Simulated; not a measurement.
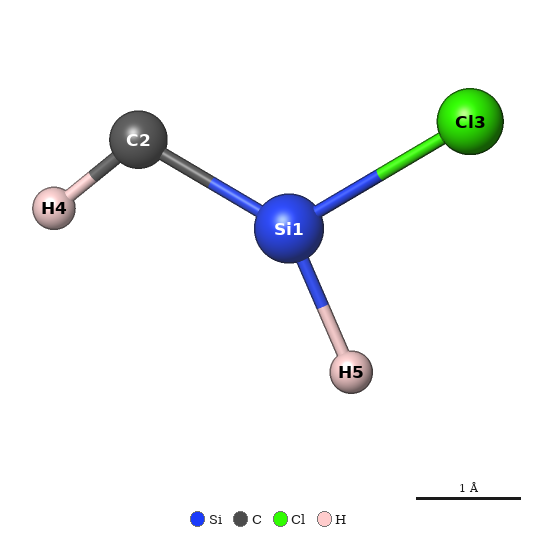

Numbered structure. Charge −1, singlet. Computed geometry: PBE0-D4/def2-TZVPD optimisation. No frequency run is at hand to confirm it as a minimum.

> What is the geometry at Si1?

Si1 has 3 neighbours (C2 at 1.69, Cl3 at 2.13, H5 at 1.51 Å); the arrangement is trigonal planar.

> Describe the coordination of atom 2.

C2 has 2 neighbours (Si1 at 1.69, H4 at 1.10 Å); the arrangement is bent.

Run time: the PBE0-D4/def2-TZVPD run behind this (5 atoms in its input) needed 9.5 s (wall time) on 2 threads of Intel Xeon 6975P-C. The host was shared, so the time is rough. The program was a development build.
